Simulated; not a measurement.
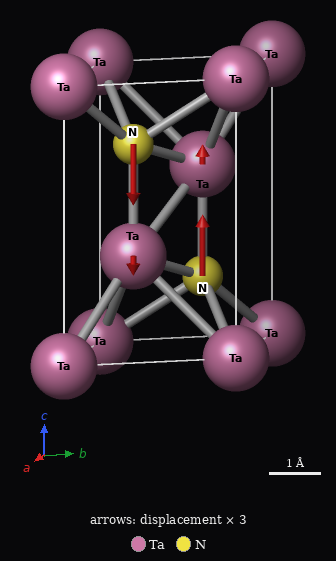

This is a relaxation of solid Ta₃N₂ (built on the A-type sesquioxide_164 type) (coarse preliminary run). The starting structure is drawn; red arrows show the displacements (the part carried along by the change of the cell is left out), 3 times their true length.

A ball-and-stick model of the cell of the calculation, seen slightly off an axis.

Case: anti-A-type sesquioxide type (P-3m1, No. 164).

The calculation used DFT r2SCAN, scalar-relativistic, plane waves, PAW.

The input:
```yaml
crystal:
  lattice:
    - [3.5971261021, 0.0, 0.0]
    - [-1.7985630511, 3.115202585, 0.0]
    - [0.0, 0.0, 5.5965439101]
  atoms:
    - { symbol: Ta, position: [0.0, 0.0, 0.0] }
    - { symbol: Ta, position: [0.3333333333, 0.6666666667, 0.645] }
    - { symbol: Ta, position: [0.6666666667, 0.3333333333, 0.355] }
    - { symbol: "N", position: [0.3333333333, 0.6666666667, 0.245] }
    - { symbol: "N", position: [0.6666666667, 0.3333333333, 0.755] }
basis:
  ecutwfc: 500
kpoints:
  mp_grid: { grid: [6, 6, 4] }
hamiltonian:
  xc: r2scan
scf:
  occupations: { method: gaussian, width: 0.1 }
  lower_state_search: "off"
output:
  forces: true
  stress: true
  eigenvalues: true
relax:
  adjacent_minimum: "off"
  f_tol: 0.04
  max_steps: 70
  cell: { stress_tol: 0.4 }
```

Command:
```bash
dft run input.yaml --threads 1 --pin off --max-ram 2560MiB --backend cpu --events-out ev --progress --plain --runs-dir out
```

### Atoms of which element are displaced furthest, and by how much?

Nitrogen: up to 0.41 Å, against 0.13 Å for tantalum.

### What happened in the run?

The largest moves relative to the cell, 0.41 Å, are those of N4 and N5. N5 goes along −c. Largest moves by element: N 0.41 Å, Ta 0.13 Å. The drawn cell changes as follows: a = b 3.597 → 3.505 Å (−2.6 %), c 5.597 → 6.480 Å (+15.8 %); the volume changes by +9.9 %. Near-neighbour distances that change, for instance: Ta1–N4 2.489 → 2.844 Å, Ta2–Ta3 2.636 → 2.949 Å, Ta2–N5 2.166 → 2.031 Å, Ta1–Ta2 2.874 → 2.966 Å. Bond angles that change, for instance: Ta2–N4–Ta3 73.5° → 85.2°, Ta3–N4–Ta3 112.3° → 119.3°, Ta2–Ta1–Ta3 102.5° → 107.5°. The space group stays P-3m1 (No. 164). The energy falls by 1.074 eV per cell of the calculation in 9 accepted moves (12 points after the start). The largest force component goes from 3.1 to 0.0082 eV/Å. The pressure goes from 3.28 to 0.10 GPa. The line search rejected the trial step at point 4 of the run. At 2 points the geometry stayed and the basis and grid were re-selected for the new cell (energy shift of 8.2 meV per cell of the calculation at most each time). Cost: 49 s on 1 thread of Intel(R) Xeon(R) 6975P-C (Granite Rapids), with other jobs on the host, peak memory 0.55 GiB.
